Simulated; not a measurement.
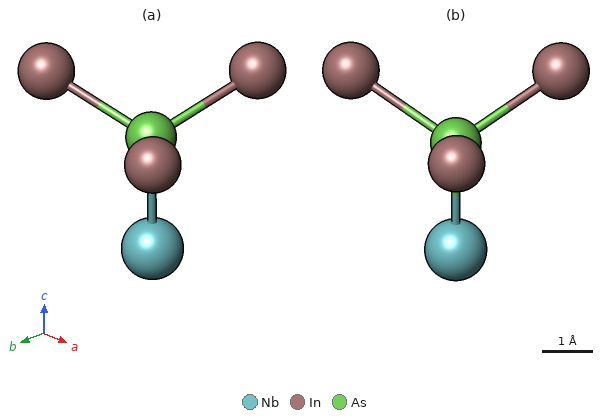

The structure of a defect cell of composition Nb2In30As32 before (left) and after (right) a relaxation, at one scale.

A ball-and-stick model of the atoms within 4.2 Å of the atom that moves most (axes of the cell of the calculation), seen from a free direction.

The atoms of the start lie slightly off their symmetric places, so part of the fall in energy undoes that.

Level of theory: DFT, PBEsol, PAW, plane waves. (plane-wave cutoff 420 eV; k-point mesh 1 × 1 × 1; mesh shifted by (0.25, 0.25, 0.25); collinear spin; atoms relaxed in a fixed cell; force threshold 0.03 eV/Å; at most 80 steps)

What changed between the two?

Answer. Over 4 geometry steps the energy falls by 0.622 eV per cell of the calculation. The largest force component goes from 0.75 to 0.0051 eV/Å. The atom that moves furthest is an As atom (0.13 Å roughly along [2 1 −2]). By element the largest moves are As 0.13 Å, In 0.06 Å, Nb 0.05 Å. The cell doesn't change. Near-neighbour distances that change, for instance: As–Nb 2.633 → 2.518 Å, As–In 2.604 → 2.659 Å, As–In 2.635 → 2.661 Å. Among the angles between lasting bonds that change: In–As–In 110.9° → 107.2°, Nb–As–In 108.1° → 111.0°, Nb–As–In 109.5° → 112.1°.

Run time: the PBEsol relaxation behind this (64 atoms in its input) took 17 s (wall time) on one NVIDIA GB200 GPU, with 8 threads of Arm Neoverse V2. Command: `dft run in.yaml --threads 8 --pin off --max-ram 118750MiB --runs-dir r --events-out ev --progress --plain --backend cuda --devices 0, --max-vram 170GiB`. The host was shared, so the time is rough. The program was a development build.
